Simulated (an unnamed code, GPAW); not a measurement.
## Ballistic transport through tolane-4,4'-dithiol between two Pt chains, from relaxation to T(E)

Aim: the conductance of tolane-4,4'-dithiol between two Pt chains after relaxation, and whether geometry, basis or functional moves it most.

Method: unnamed-code plane waves; relaxation of the junction with the lead ends held; PAW set soft_1, in the first sound run; inputs show where later runs differ, in GPAW 26.7.0 and the unnamed code.

## (1) The starting structure

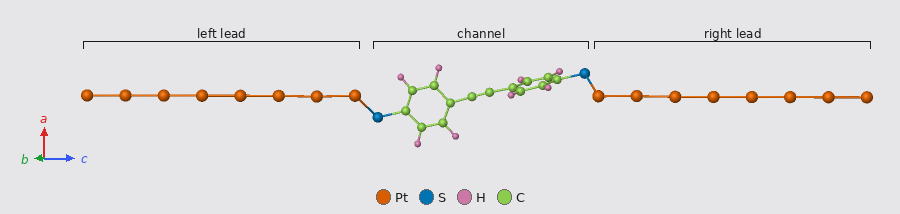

The cell as given, from the side, with the c axis across the page (platinum orange, sulfur blue, hydrogen pink, carbon green).

The cell holds 40 atoms: 16 Pt, 2 S, 8 H and 14 C. Cell: a = 12.448 Å, b = 13.693 Å, c = 51.225 Å, α = 90.0°, β = 90.0°, γ = 90.0°. Regions: left lead, 8 atoms (8 Pt); channel, 24 atoms (2 S, 8 H and 14 C); right lead, 8 atoms (8 Pt). Vacuum lies along a and b. The structure is stacked along c, and the current runs across the ab planes.

## (2) Relaxation

Transmission follows bond lengths closely, so the atoms between the held lead ends are relaxed first, from a slightly shaken start that lets symmetry break.

input.yaml reads:

```yaml
crystal:
  lattice:
    - [12.4480327154, 0.0, 0.0]
    - [0.0, 13.6929575006, 0.0]
    - [0.0, 0.0, 51.2245627653]
  atoms:
    - { symbol: Pt, position: [0.5, 0.5, 0.0234262614] }
    - { symbol: Pt, position: [0.5, 0.5, 0.0702787843] }
    - { symbol: Pt, position: [0.5, 0.5, 0.1171313072] }
    - { symbol: Pt, position: [0.5, 0.5, 0.1639838301] }
    - { symbol: Pt, position: [0.5, 0.5, 0.210836353] }
    - { symbol: Pt, position: [0.5, 0.5, 0.2576888759] }
    - { symbol: Pt, position: [0.4972475354, 0.4976571827, 0.304097906] }
    - { symbol: Pt, position: [0.501852481, 0.4977259797, 0.3507930169] }
    - { symbol: S, position: [0.393354097, 0.3880953444, 0.3732346374] }
    - { symbol: H, position: [0.5931432207, 0.4147400429, 0.4025374328] }
    - { symbol: C, position: [0.4257266514, 0.3858776544, 0.4071455849] }
    - { symbol: C, position: [0.5266852321, 0.4036809394, 0.4161978557] }
    - { symbol: H, position: [0.2621139588, 0.35848889, 0.4203981894] }
    - { symbol: C, position: [0.3445933309, 0.371790744, 0.4259829522] }
    - { symbol: C, position: [0.5518077942, 0.4030239917, 0.4428463549] }
    - { symbol: H, position: [0.6388063692, 0.4158485568, 0.4491486005] }
    - { symbol: C, position: [0.3668350261, 0.3739306262, 0.4520090732] }
    - { symbol: C, position: [0.4655835852, 0.388067385, 0.4618245883] }
    - { symbol: H, position: [0.3002509497, 0.3615174914, 0.4668503587] }
    - { symbol: C, position: [0.4965522867, 0.3881715154, 0.4883310568] }
    - { symbol: C, position: [0.5187011293, 0.3918382812, 0.5100177995] }
    - { symbol: C, position: [0.5416173241, 0.3956089007, 0.5386361232] }
    - { symbol: H, position: [0.5786436283, 0.2354817144, 0.540518078] }
    - { symbol: H, position: [0.5068601867, 0.5439873031, 0.5438815411] }
    - { symbol: C, position: [0.5712962904, 0.3067365603, 0.5518734995] }
    - { symbol: C, position: [0.5254236365, 0.4787577103, 0.5520316197] }
    - { symbol: C, position: [0.5922513566, 0.3061812261, 0.5774069661] }
    - { symbol: C, position: [0.5542302661, 0.4759164105, 0.5794032527] }
    - { symbol: H, position: [0.619949043, 0.236668155, 0.5876414939] }
    - { symbol: H, position: [0.544269264, 0.5479053606, 0.5893180133] }
    - { symbol: C, position: [0.5824728438, 0.3891645124, 0.592459013] }
    - { symbol: S, position: [0.6130460635, 0.3918533785, 0.6263844612] }
    - { symbol: Pt, position: [0.5021631854, 0.5012312632, 0.6484655375] }
    - { symbol: Pt, position: [0.5034921579, 0.5018926902, 0.6953617192] }
    - { symbol: Pt, position: [0.5, 0.5, 0.7423111241] }
    - { symbol: Pt, position: [0.5, 0.5, 0.789163647] }
    - { symbol: Pt, position: [0.5, 0.5, 0.8360161699] }
    - { symbol: Pt, position: [0.5, 0.5, 0.8828686928] }
    - { symbol: Pt, position: [0.5, 0.5, 0.9297212157] }
    - { symbol: Pt, position: [0.5, 0.5, 0.9765737386] }
kpoints:
  mp_grid: { grid: [1, 1, 2] }
hamiltonian:
  xc: pbe
  pseudopotentials: { kind: paw, paw: { folder: soft_1 } }
scf:
  occupations: { method: fermi_dirac, width: 0.1 }
relax:
  f_tol: 0.03
  max_steps: 80
  constraints: [{ sites: [0, 1, 2, 3, 4, 5, 34, 35, 36, 37, 38, 39] }]
```

On the command line:

```
dft run input.yaml --threads 4 --pin off --max-ram 8192MiB --backend cpu --events-out ev --progress --plain --runs-dir out
```

Numbers of over 12 decimals in the logs are rounded to 6 here.

The program printed:

```text
projector tables: rebuilt, as memory chose (as under --projector-tables rebuilt)
Engine: dft, x86_64-unknown-linux-gnu
Pseudopotentials: kind: paw
Pseudopotential: Pt, paw, valence charge 18, recommended cutoff 420 eV (normal), soft_1/Pt.paw
Pseudopotential: S, paw, valence charge 6, recommended cutoff 420 eV (normal), soft_1/S.paw
Pseudopotential: H, paw, valence charge 1, recommended cutoff 420 eV (normal), soft_1/H.paw
Pseudopotential: C, paw, valence charge 4, recommended cutoff 420 eV (normal), soft_1/C.paw
Functional definition: PBE
  parameter kappa = 0.804
  parameter beta = 0.066725
  exchange = pbe_x(kappa = kappa, mu = beta*pi^2/3)
  correlation = pbe_c(beta = beta)
Crystal: 40 atoms, lattice volume = 8731.246 Å³
Basis set: ecut = 420 eV, 170603 PW (Γ), exchange–correlation on 180×192×720 points (8 copies of the dense FFT grid, shifted against one another)
Bands: 222, of which v1, the nominal top of the filled ones, is band 182 counted from 1 (181 counted from 0)
Symmetry: 1 space group operations
Space group: P1 (ITA 1), of the structure as read, at distance tolerance 2.1e-4 Å
k-points: 2
Non-local potential: Pt, projectors of the file, l = 0: 3, l = 1: 2, l = 2: 2, l = 3: 1
Non-local potential: S, projectors of the file, l = 0: 2, l = 1: 2, l = 2: 1
Non-local potential: H, projectors of the file, l = 0: 2, l = 1: 1
Non-local potential: C, projectors of the file, l = 0: 2, l = 1: 2, l = 2: 1
PAW form: soft (Blöchl's): semilocal exchange-correlation on the pseudo side does not see the compensation charge
PAW one-centre angular grid: Pt, 590 points (default); XC on 64 Gauss nodes
PAW one-centre angular grid: S, 110 points (default); XC on 64 Gauss nodes
PAW one-centre angular grid: H, 110 points (default); XC on 64 Gauss nodes
PAW one-centre angular grid: C, 110 points (default); XC on 64 Gauss nodes
Initial density: superposition of atomic densities (neutral atoms: chi_scale 0, normalization atom)
Initial wavefunctions: pseudopotential atomic-orbital guess
Functional: x = pbe(κ = 0.804, μ = 0.219515), c = pbe(β = 0.066725)
iter 1 solved again at ethr=6.81e-2 eV; its pass at ethr=1.00e-1 eV (dr2=2.48e2 eV) is discarded
SCF iter   1: F=—  HF=-205818.405883 eV  |F-HF|=—  |Δ(HF+E_count)|=         —  Δρ=3.07e-2  dr2=2.49e2  ethr=6.81e-2  ⟨swp⟩=3.5  Hψ=2161  notcnv=0
preconditioner: auto → LDOS  [metal: Δε(μ)=0.082 eV  Ē_g=5.979 eV  σ=0.100 eV  W_gap=0.19  n_scr=614 (ndim 8)  ℏωp=5.9 eV  f_vac=0.849  D(μ)=36.29/eV (n_scr^D=94)  β→1.0]
iter 2 solved again at ethr=6.30e-3 eV; its pass at ethr=6.81e-2 eV (dr2=2.29e1 eV) is discarded
SCF iter   2: F=—  HF=-205796.386336 eV  |F-HF|=—  |Δ(HF+E_count)|=    2.20e1  Δρ=1.26e-2  dr2=2.31e1  ethr=6.30e-3  ⟨swp⟩=10.0  Hψ=2072  notcnv=0  defer=4
SCF iter   3: F=—  HF=-205795.112118 eV  |F-HF|=—  |Δ(HF+E_count)|=    1.27e0  Δρ=5.64e-3  dr2=4.22e0  ethr=6.30e-3  ⟨swp⟩=12.5  Hψ=1287  notcnv=0  defer=1
SCF iter   4: F=—  HF=-205794.411273 eV  |F-HF|=—  |Δ(HF+E_count)|=   7.01e-1  Δρ=1.81e-3  dr2=8.71e-1  ethr=1.16e-3  ⟨swp⟩=6.5  Hψ=1234  notcnv=0  defer=13
SCF iter   5: F=—  HF=-205794.327834 eV  |F-HF|=—  |Δ(HF+E_count)|=   8.34e-2  Δρ=7.51e-4  dr2=1.27e-1  ethr=2.39e-4  ⟨swp⟩=7.0  Hψ=1033  notcnv=0  defer=6
SCF iter   6: F=—  HF=-205794.318641 eV  |F-HF|=—  |Δ(HF+E_count)|=   9.19e-3  Δρ=3.86e-4  dr2=3.67e-2  ethr=3.49e-5  ⟨swp⟩=6.0  Hψ=920  notcnv=0  defer=6
SCF iter   7: F=—  HF=-205794.317442 eV  |F-HF|=—  |Δ(HF+E_count)|=   1.20e-3  Δρ=2.11e-4  dr2=1.56e-2  ethr=1.01e-5  ⟨swp⟩=4.0  Hψ=849  notcnv=0  defer=4
SCF iter   8: F=—  HF=-205794.318039 eV  |F-HF|=—  |Δ(HF+E_count)|=   5.97e-4  Δρ=7.34e-5  dr2=9.99e-4  ethr=4.28e-6  ⟨swp⟩=3.5  Hψ=846  notcnv=0  defer=4
SCF iter   9: F=—  HF=-205794.318252 eV  |F-HF|=—  |Δ(HF+E_count)|=   2.13e-4  Δρ=2.61e-5  dr2=1.19e-4  ethr=2.74e-7  ⟨swp⟩=6.0  Hψ=1048  notcnv=0  defer=2
SCF iter  10: F=—  HF=-205794.318354 eV  |F-HF|=—  |Δ(HF+E_count)|=   1.03e-4  Δρ=1.25e-5  dr2=3.22e-5  ethr=3.28e-8  ⟨swp⟩=3.0  Hψ=953  notcnv=0
SCF iter  11: F=-205794.318393 eV  HF=-205794.318389 eV  |F-HF|=3.95e-6  |Δ(HF+E_count)|=   3.44e-5  Δρ=5.85e-6  dr2=6.99e-6  ethr=8.85e-9  ⟨swp⟩=3.0  Hψ=838  notcnv=0
SCF 1 converged in 11 iterations: F = -205794.318393 eV  dr2 = 6.99e-6
  Residual-converged pass: ⟨swp⟩=3.0  Hψ=902  notcnv=0  max |occ|·‖R‖ = 7.9e-5 eV (tolerance 1.0e-4 eV)  dr2=6.81e-6  dr2_onsite=1.52e-7  max |Δocc| = 1.2e-9
  greatest PAW one-centre occupation: 1.000 electrons in one spin orbital (limit 2), on the Pt atom at site 6 (counted from 0), in its partial waves of l = 0
relax step   1: F+E_penalty+E_count = -205794.31839271 eV  Δ(F+E_penalty+E_count) = +0.000e0 eV  max|allowed force component| = 1.024e1 eV/Å  Δτ_max = 0.0000 Å  (11 SCF iters, dr2 threshold 2.25e-5 eV, accepted)
Initial density: handed on by an earlier stage of this run
Initial wavefunctions: those handed on with the density
iter 1 solved again at ethr=1.18e-3 eV; its pass at ethr=1.00e-1 eV (dr2=4.30e0 eV) is discarded
SCF iter   1: F=—  HF=-205796.335281 eV  |F-HF|=—  |Δ(HF+E_count)|=         —  Δρ=6.52e-3  dr2=4.63e0  ethr=1.18e-3  ⟨swp⟩=6.5  Hψ=1907  notcnv=0  defer=6
preconditioner: auto → LDOS  [metal: Δε(μ)=0.055 eV  Ē_g=6.448 eV  σ=0.100 eV  W_gap=0.14  n_scr=614 (ndim 8)  ℏωp=6.1 eV  f_vac=0.862  D(μ)=33.01/eV (n_scr^D=84)  β→1.0]
SCF iter   2: F=—  HF=-205796.028661 eV  |F-HF|=—  |Δ(HF+E_count)|=   3.07e-1  Δρ=2.49e-3  dr2=9.45e-1  ethr=1.18e-3  ⟨swp⟩=8.0  Hψ=1128  notcnv=0  defer=4
SCF iter   3: F=—  HF=-205795.817411 eV  |F-HF|=—  |Δ(HF+E_count)|=   2.11e-1  Δρ=9.85e-4  dr2=1.57e-1  ethr=2.60e-4  ⟨swp⟩=8.5  Hψ=1221  notcnv=0  defer=1
iter 4 solved again at ethr=2.38e-6 eV; its pass at ethr=4.32e-5 eV (dr2=8.67e-3 eV) is discarded
SCF iter   4: F=—  HF=-205795.783181 eV  |F-HF|=—  |Δ(HF+E_count)|=   3.42e-2  Δρ=2.34e-4  dr2=8.88e-3  ethr=2.38e-6  ⟨swp⟩=3.0  Hψ=1854  notcnv=0
SCF iter   5: F=—  HF=-205795.782511 eV  |F-HF|=—  |Δ(HF+E_count)|=   6.70e-4  Δρ=6.63e-5  dr2=1.11e-3  ethr=2.38e-6  ⟨swp⟩=3.0  Hψ=936  notcnv=0
SCF iter   6: F=—  HF=-205795.783018 eV  |F-HF|=—  |Δ(HF+E_count)|=   5.06e-4  Δρ=3.28e-5  dr2=2.60e-4  ethr=3.05e-7  ⟨swp⟩=5.0  Hψ=858  notcnv=0  defer=1
SCF iter   7: F=—  HF=-205795.783148 eV  |F-HF|=—  |Δ(HF+E_count)|=   1.31e-4  Δρ=1.59e-5  dr2=6.48e-5  ethr=7.15e-8  ⟨swp⟩=3.5  Hψ=865  notcnv=0
SCF iter   8: F=-205795.783164 eV  HF=-205795.783163 eV  |F-HF|=1.66e-6  |Δ(HF+E_count)|=   1.46e-5  Δρ=8.31e-6  dr2=1.45e-5  ethr=1.78e-8  ⟨swp⟩=3.0  Hψ=866  notcnv=0
SCF 2 converged in 8 iterations: F = -205795.783164 eV  dr2 = 1.45e-5
[...]
relax step  35: F+E_penalty+E_count = -205797.09123470 eV  Δ(F+E_penalty+E_count) = -2.114e-3 eV  max|allowed force component| = 3.528e-2 eV/Å  Δτ_max = 0.1151 Å  (10 SCF iters, accepted)
relax step  36: F+E_penalty+E_count = -205797.09315230 eV  Δ(F+E_penalty+E_count) = -1.918e-3 eV  max|allowed force component| = 4.956e-2 eV/Å  Δτ_max = 0.1879 Å  (11 SCF iters, accepted)
relax step  37: F+E_penalty+E_count = -205797.09377547 eV  Δ(F+E_penalty+E_count) = -6.232e-4 eV  max|allowed force component| = 4.256e-2 eV/Å  Δτ_max = 0.0816 Å  (8 SCF iters, dr2 threshold 1.59e-6 eV, accepted)
relax step  38: F+E_penalty+E_count = -205797.09438796 eV  Δ(F+E_penalty+E_count) = -6.125e-4 eV  max|allowed force component| = 1.683e-2 eV/Å  Δτ_max = 0.0441 Å  (8 SCF iters, dr2 threshold 1.34e-6 eV, accepted)
iter 1 solved again at ethr=5.93e-11 eV; its pass at ethr=1.00e-1 eV (dr2=2.16e-7 eV) is discarded
SCF iter   1: F=—  HF=-205797.094392 eV  |F-HF|=—  |Δ(HF+E_count)|=         —  Δρ=1.21e-6  dr2=2.17e-7  ethr=5.93e-11  ⟨swp⟩=3.0  Hψ=1451  notcnv=0
preconditioner: auto → LDOS  [metal: Δε(μ)=0.057 eV  Ē_g=6.513 eV  σ=0.100 eV  W_gap=0.14  n_scr=614 (ndim 8)  ℏωp=6.1 eV  f_vac=0.861  D(μ)=32.47/eV (n_scr^D=84)  β→1.0]
SCF iter   2: F=—  HF=-205797.094388 eV  |F-HF|=—  |Δ(HF+E_count)|=   3.78e-6  Δρ=1.05e-6  dr2=1.87e-7  ethr=5.93e-11  ⟨swp⟩=4.5  Hψ=1137  notcnv=0  defer=1
SCF iter   3: F=-205797.094388 eV  HF=-205797.094388 eV  |F-HF|=1.41e-7  |Δ(HF+E_count)|=   7.50e-8  Δρ=4.49e-7  dr2=3.71e-8  ethr=5.13e-11  ⟨swp⟩=3.0  Hψ=1014  notcnv=0
SCF 39 converged in 3 iterations: F = -205797.094388 eV  dr2 = 3.71e-8
  Residual-converged pass: ⟨swp⟩=3.0  Hψ=789  notcnv=0  max |occ|·‖R‖ = 6.3e-6 eV (tolerance 6.7e-6 eV)  dr2=3.73e-8  dr2_onsite=7.75e-10  max |Δocc| = 4.5e-12
relax step  39: F+E_penalty+E_count = -205797.09438808 eV  Δ(F+E_penalty+E_count) = -1.232e-7 eV  max|allowed force component| = 1.690e-2 eV/Å  Δτ_max = 0.0000 Å  (3 SCF iters, accepted)
SCF converged after 3 iterations
Free energy (F): -205797.094388 eV
Harris-Foulkes:  -205797.094388 eV  (|F-HF|=1.41e-7)
Internal energy: -205796.001325 eV  (E = F + TS)
E sigma→0 (E₀):  -205796.547857 eV
Entropy (-TS):   -1.093063 eV (-27.327 meV/atom)
Fermi energy:    -4.664523 eV
--- Per-component energies (eV) ---
  E_band       = -10653.122287
  E_kinetic    = 11071.838938
  E_local      = -134890.269558  (includes V_loc(G=0)·N_el)
  E_nonlocal   = 3687.691007
  E_hartree    = 60031.790017
  E_xc         = -4567.504477
  E_vxc        = -5326.963272  (∫ρ·V_xc dr)
  E_paw        = -154384.059057  (= ΣΔE_a)
  E_vpaw       = -5259.006515  (= ΣTr[D̂ρ^β])
  E_aug_tail   = 0.009295  (compensation charges beyond the density's cutoff)
  E_ewald      = 13254.502509
  E_smearing   = -1.093063  (= −TS)
  E_closure    = -0.000000  (closes the sum)
  Σ components = -205797.094388   (vs F -205797.094388, Δ=0.00e0)
--- Forces (eV/Å), atoms counted from 1 ---
  atom   1  Pt     0.04728711     0.00669427    -0.00726091
  atom   2  Pt     0.08267110    -0.01921422    -0.01604366
  atom   3  Pt    -0.01748912    -0.00172719     0.01413110
  atom   4  Pt    -0.07963223    -0.02061354     0.06470845
  atom   5  Pt    -0.20330859    -0.00585158    -0.04658736
  atom   6  Pt     0.24534594     0.01610988    -0.26913999
  atom   7  Pt     0.01151340     0.00241631    -0.00004700
  atom   8  Pt    -0.00523901     0.00154335    -0.01155652
  atom   9  S     -0.00029570     0.00168189    -0.00511106
  atom  10  H      0.00203950    -0.00111883    -0.00029520
  atom  11  C      0.00720738    -0.00688619     0.00347490
  atom  12  C      0.00472580    -0.00142494     0.00317885
  atom  13  H     -0.00306495     0.00207360    -0.00291197
  atom  14  C     -0.00344316     0.00348097     0.01241464
  atom  15  C      0.00233758    -0.00131390    -0.00648423
  atom  16  H      0.00267012    -0.00189136    -0.00016260
  atom  17  C     -0.00839864     0.00604528    -0.00318234
  atom  18  C      0.00280479    -0.00771179     0.00063886
  atom  19  H     -0.00124941    -0.00038022     0.00272332
  atom  20  C     -0.00146601     0.00675690    -0.01143286
  atom  21  C      0.00338867     0.00407969     0.01689852
  atom  22  C     -0.01233805     0.00184184    -0.00557041
  atom  23  H      0.00194265    -0.00117127    -0.00323177
  atom  24  H     -0.00171176    -0.00085908    -0.00106067
  atom  25  C      0.01272412    -0.00391703     0.00611934
  atom  26  C      0.00176405    -0.00153158     0.01174951
  atom  27  C     -0.00051523    -0.00121875    -0.01287742
  atom  28  C     -0.01040098     0.00124409    -0.00751873
  atom  29  H      0.00597554    -0.00031323     0.00344420
  atom  30  H     -0.00049854     0.00036476    -0.00015610
  atom  31  C      0.00097436    -0.00164774    -0.00673761
  atom  32  S     -0.00424636     0.00169327     0.00656547
  atom  33  Pt     0.00362659    -0.00130872     0.01187552
  atom  34  Pt    -0.00597208     0.00545301     0.00287723
  atom  35  Pt    -0.20735678     0.13900695     0.26915756
  atom  36  Pt     0.17315683    -0.10535300     0.04110800
  atom  37  Pt     0.05908143    -0.05789651    -0.06376368
  atom  38  Pt     0.01427669    -0.01081202    -0.01334232
  atom  39  Pt    -0.08123463     0.02460025     0.01652604
  atom  40  Pt    -0.03763348     0.02919642     0.00687108
  max |Σ_I F_I| component: 1.20e-4 eV/Å
--- Relaxed structure (39 steps of the walk, 39 accepted, 0 SCFs on fresh bases) ---
  F+E_penalty+E_count = -205797.09438808 eV   max|allowed force component| = 1.690e-2 eV/Å
  atoms:
    - { symbol: Pt, position: [0.5, 0.500000, 0.023426] }
    - { symbol: Pt, position: [0.5, 0.500000, 0.070279] }
    - { symbol: Pt, position: [0.5, 0.500000, 0.117131] }
    - { symbol: Pt, position: [0.5, 0.500000, 0.163984] }
    - { symbol: Pt, position: [0.5, 0.500000, 0.210836] }
    - { symbol: Pt, position: [0.5, 0.500000, 0.257689] }
    - { symbol: Pt, position: [0.391964, 0.487183, 0.295988] }
    - { symbol: Pt, position: [0.437963, 0.508150, 0.341446] }
    - { symbol: S, position: [0.341258, 0.520109, 0.376498] }
    - { symbol: H, position: [0.560361, 0.467092, 0.399945] }
    - { symbol: C, position: [0.393411, 0.501223, 0.407959] }
    - { symbol: C, position: [0.500189, 0.478016, 0.415122] }
    - { symbol: H, position: [0.233967, 0.531430, 0.423026] }
    - { symbol: C, position: [0.316771, 0.514131, 0.428211] }
    - { symbol: C, position: [0.528682, 0.469280, 0.441195] }
    - { symbol: H, position: [0.611358, 0.451502, 0.446325] }
    - { symbol: C, position: [0.345396, 0.506024, 0.454186] }
    - { symbol: C, position: [0.452563, 0.483556, 0.461589] }
    - { symbol: H, position: [0.285162, 0.516902, 0.469340] }
    - { symbol: C, position: [0.480576, 0.476248, 0.488228] }
    - { symbol: C, position: [0.501360, 0.471422, 0.511704] }
    - { symbol: C, position: [0.529877, 0.465541, 0.538341] }
    - { symbol: H, position: [0.693294, 0.418789, 0.530539] }
    - { symbol: H, position: [0.374667, 0.509633, 0.553657] }
    - { symbol: C, position: [0.635272, 0.436888, 0.545709] }
    - { symbol: C, position: [0.456206, 0.487829, 0.558754] }
    - { symbol: C, position: [0.664860, 0.431534, 0.571670] }
    - { symbol: C, position: [0.486032, 0.483072, 0.584817] }
    - { symbol: H, position: [0.746232, 0.409252, 0.576830] }
    - { symbol: H, position: [0.427994, 0.501035, 0.600009] }
    - { symbol: C, position: [0.591516, 0.455302, 0.591943] }
    - { symbol: S, position: [0.647891, 0.449495, 0.623345] }
    - { symbol: Pt, position: [0.557725, 0.482149, 0.658480] }
    - { symbol: Pt, position: [0.585845, 0.440851, 0.703809] }
    - { symbol: Pt, position: [0.5, 0.500000, 0.742311] }
    - { symbol: Pt, position: [0.5, 0.500000, 0.789164] }
    - { symbol: Pt, position: [0.5, 0.500000, 0.836016] }
    - { symbol: Pt, position: [0.5, 0.500000, 0.882869] }
    - { symbol: Pt, position: [0.5, 0.500000, 0.929721] }
    - { symbol: Pt, position: [0.5, 0.500000, 0.976574] }
```

Wall time 41 min (4 threads of Intel Xeon Platinum 8375C at 2.90GHz (Ice Lake), shared host); peak memory 7.6 GiB; 2.6 h of CPU time.

(Part 1 of 4 ends here.)

[Logs are printed without paths, hosts, clocks, repeated set-up lines and the standing remarks that a program may print on its own settings, such as how far it seeks lower states.]

[Hosts, paths, dates, database ids (printed as entryN), source tags and the programs' standing remarks are cut or masked in the printed files.]
